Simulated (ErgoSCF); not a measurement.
**SnH3O (SMILES [OH][SnH2]) at UB3LYP/3-21G**

What is the energy change on altering one bond length of SnH3O at UB3LYP/3-21G? 

The results are computed with ErgoSCF 3.8.

4 further runs of the same task are left out: 1 that didn't finish, 3 set aside as unsound or not needed.

### 1 The structure to begin with

SnH3O: 5 atoms, total charge 0, spin state doublet. As SMILES, `[OH][SnH2]`. Geometry: relaxed at PBE0-D4/def2-TZVP. This is one conformer, not always the lowest.

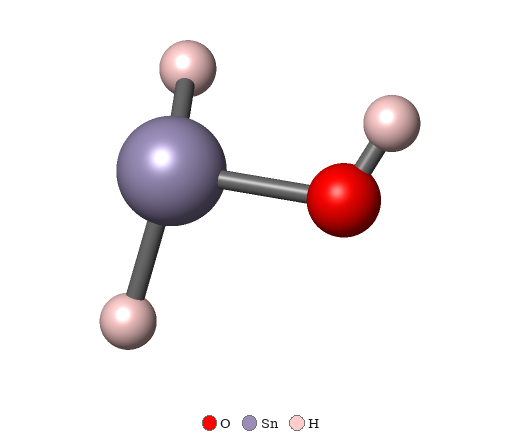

The structure, seen from a chosen angle (oxygen red, tin purple, hydrogen pink).

### 2 The energy at UB3LYP/3-21G

Contents of job.ego:

```
set_nthreads(1)
molecule_inline
O    1.33679226  -1.38498028   1.62875495
Sn   0.19747638   0.58354743  -1.33320178
H    0.69655305  -3.08271023   1.65010885
H   -3.03641194   0.11584021  -1.59851933
H    0.90007655   3.62903005  -0.42499941
EOF
tmpdir = "."
XC.type = "Turbo"
scf.max_number_of_iterations = 150
spin_polarization = 1
charge = 0
basis = "3-21G"
scf.output_mulliken_pop = 1
run "B3LYP-G"
```

The run is started by

```sh
$ ergo < job.ego
```

Standard output:

```text
[...]
INDF Weighted mixed functional:
[...]
INSC Energy   1 =      -4936.21838786069
[...]
INDE PURIFICATION CONVERGED after 36 iterations
[...]
INDE PURIFICATION CONVERGED after 43 iterations
[...]
INDE PURIFICATION CONVERGED after 36 iterations
[...]
INDE E(LUMO) - E(HOMO) <=          0.18829684394 =          5.12381817376 eV
[...]
INSC Energy  24 =      -6075.39972650629  ( diff      0.000000000000000 )
[...]
RESC CONVERGED after  24 iterations.
RESC FINAL ENERGY:      -6075.39972650629
RESC FINAL <S2> =          0.75188231941
[...]
INSC SCF: dipole_moment_x [atomic units] =      -0.32069319
INSC SCF: dipole_moment_y [atomic units] =      -0.42022231
INSC SCF: dipole_moment_z [atomic units] =      -0.40481031
[...]
```

Run time: 19 s. Hardware: 1 thread of Intel Xeon Platinum 8488C (Sapphire Rapids), shared host; peak memory 0.27 GiB.

### 3 The distorted shape, same level

Contents of run.inp:

```
set_nthreads("env")
molecule_inline
O      1.26652279    -1.68956822     1.53792337
Sn     0.12720691     0.27895948    -1.42403336
H      0.62628358    -3.38729817     1.55927728
H     -3.10668140    -0.18874774    -1.68935090
H      0.90007655     3.62903005    -0.42499941
EOF
spin_polarization = 1
scf.output_mulliken_pop = 1
scf.max_number_of_iterations = 150
tmpdir = "."
XC.type = "Turbo"
basis = "3-21G"
run "B3LYP-G"
```

The run is started by

```sh
$ ergo run.inp
```

Standard output:

```text
[...]
INDF Weighted mixed functional:
[...]
INSC Energy   1 =      -4935.60362168776
[...]
INDE PURIFICATION CONVERGED after 40 iterations
[...]
INDE PURIFICATION CONVERGED after 40 iterations
[...]
INDE PURIFICATION CONVERGED after 36 iterations
[...]
INDE E(LUMO) - E(HOMO) <=          0.18802943616 =          5.11654163750 eV
[...]
INSC Energy  24 =      -6075.39674317574  ( diff     -0.000000000002728 )
[...]
RESC CONVERGED after  24 iterations.
RESC FINAL ENERGY:      -6075.39674317574
RESC FINAL <S2> =          0.75244681116
[...]
INSC SCF: dipole_moment_x [atomic units] =      -0.35694128
INSC SCF: dipole_moment_y [atomic units] =      -0.55627541
INSC SCF: dipole_moment_z [atomic units] =      -0.42907403
[...]
```

It took 21 s on 1 thread of Intel Xeon Platinum 8488C (Sapphire Rapids), shared host; peak memory 0.27 GiB.

### 4 Outcome

Level: UB3LYP/3-21G.

| quantity | value |
| --- | --- |
| first shape: total energy | -6075.39973 Eh |
| first shape: dipole moment | 1.69 D |
| first shape: ⟨S²⟩ | 0.752 |
| distorted shape: total energy | -6075.39674 Eh |
| distorted shape: dipole moment | 2.00 D |
| distorted shape: ⟨S²⟩ | 0.752 |
| energy change with the Sn2–H5 bond stretched from 1.722 to 1.895 Å | 0.081 eV |

With the Sn2–H5 bond stretched from 1.722 to 1.895 Å the energy rises by 0.08 eV (7.8 kJ/mol). The first shape isn't relaxed at this level, so the change isn't measured from a minimum. Mulliken charges (first shape) run from -0.65 on O1 to +0.61 on Sn2. Relativity is left out (first shape) although the molecule holds a heavy atom. Relativity is left out (distorted shape) although the molecule holds a heavy atom.
